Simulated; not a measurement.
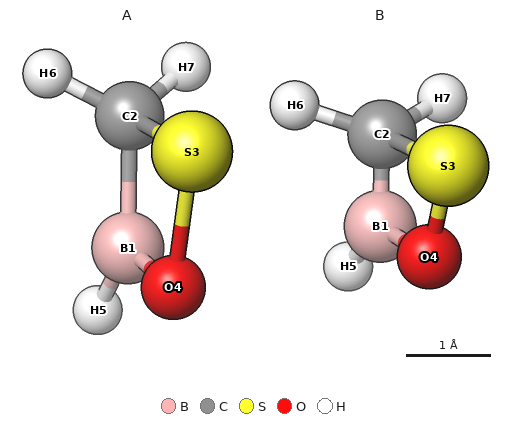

Two geometries of CH3BOS, drawn at one scale. One is the start of a relaxation, the other its converged end. Style: ball-and-stick. Shown from a free direction.

Method: RKS PBE-D4/def2-SVP. Set-up: force threshold 0.03 eV/Å; at most 250 steps.

### Which of the two is the end point?

Structure A is the relaxed one. It is one of the separated reactants of a reaction. The largest move after the best rigid fit is that of H5, 0.52 Å. Largest moves by element: H 0.52 Å, O 0.39 Å, B 0.26 Å, C 0.22 Å, S 0.19 Å. Some distances before and after: S3–O4 1.276 → 1.772 Å, B1–C2 1.112 → 1.592 Å, C2–O4 1.918 → 2.320 Å, B1–H5 1.099 → 1.214 Å. Among the angles between lasting bonds that change: O4–B1–H5 139.5° → 122.0°, B1–O4–S3 106.9° → 93.3°, H6–C2–H7 122.1° → 109.9°. Over 7 geometry steps the energy falls by 1264.8 kJ/mol. Largest force component: 35 eV/Å at the start, 0.0061 eV/Å at the end. The run took 11 s on 2 threads of Arm Neoverse V2, on a shared host.
